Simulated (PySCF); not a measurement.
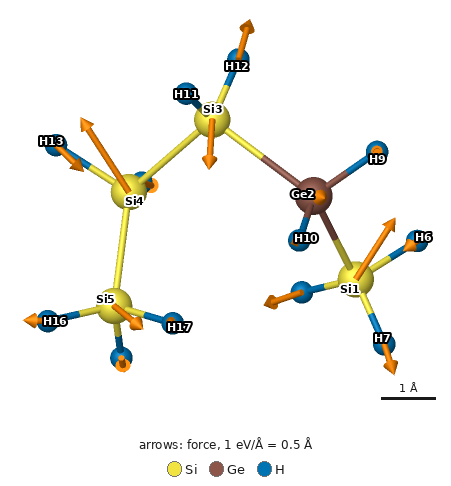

Starting geometry of GeSi$_{4}$H$_{12}$ with the computed forces as orange arrows. Style: ball-and-stick. Shown at a tilt.

The start comes from GFN2-xTB. Its atoms were then displaced at random by about 0.03 Å.

Level of theory: PBE0-D3(BJ)/def2-SVP geometry optimisation, gas phase (PySCF). 

Question: What follows when this structure is relaxed?

Answer: It isn't relaxed: the largest force vector, on a Si atom, is 3.38 eV/Å. The final displacements have little in common with the starting forces (cosine between the two patterns 0.02). An H atom moves most after the best rigid fit: 1.16 Å. Largest moves by element: H 1.16 Å, Si 0.36 Å, Ge 0.31 Å. Some distances before and after: H–Si 1.614 → 1.497 Å, Si–Si 2.237 → 2.345 Å, H–Si 1.405 → 1.497 Å, H–Si 1.429 → 1.498 Å. Among the angles between lasting bonds that change: Si–Ge–Si 121.9° → 108.2°, H–Ge–H 95.0° → 108.2°, H–Si–H 97.1° → 108.6°. Among other motions, groups turn about Si–Si by about 50°, Ge–Si by about 40°. The energy falls by 0.884 eV in 22 geometry steps.

The PBE0-D3(BJ)/def2-SVP geometry optimisation behind this (17 atoms in its input) took 5.8 min on one thread of Arm Neoverse V2, with a peak memory of 0.72 GiB. The host was shared with other jobs.
